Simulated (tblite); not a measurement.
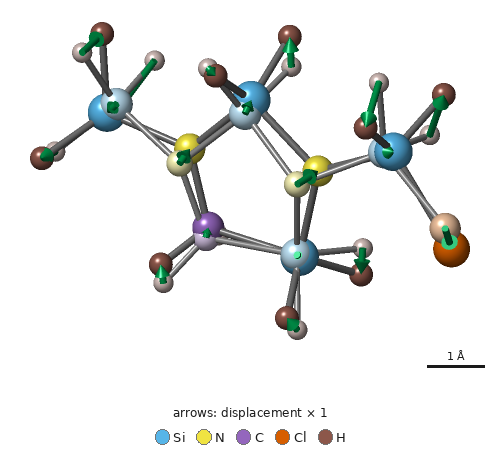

A relaxation of CH₁₁ClN₂Si₄. The starting structure is drawn faded, the final one solid; green arrows show the displacements, at their true length. The two geometries are superimposed by the best rigid fit.

Style: ball-and-stick. Shown at a tilt.

The calculation used GFN2-xTB geometry optimisation, gas phase in tblite 0.8.0. 

Q: What happened in the run?

A: The largest move after the best rigid fit is that of an H atom, 1.38 Å. Largest moves by element: H 1.38 Å, Cl 0.78 Å, N 0.62 Å, Si 0.30 Å, C 0.18 Å. Some distances before and after: N–Si 1.689 → 1.745 Å, N–Si 1.676 → 1.730 Å, Cl–Si 2.052 → 1.998 Å, C–N 1.482 → 1.456 Å. Bond angles that change, for instance: Si–N–Si 110.6° → 125.7°, Si–N–Si 113.7° → 126.8°, Si–N–Si 109.6° → 119.9°. After 148 geometry steps the energy has fallen by 22.6 kcal/mol. Cost: 2 s on 1 thread of Arm Neoverse V1, on a shared host.
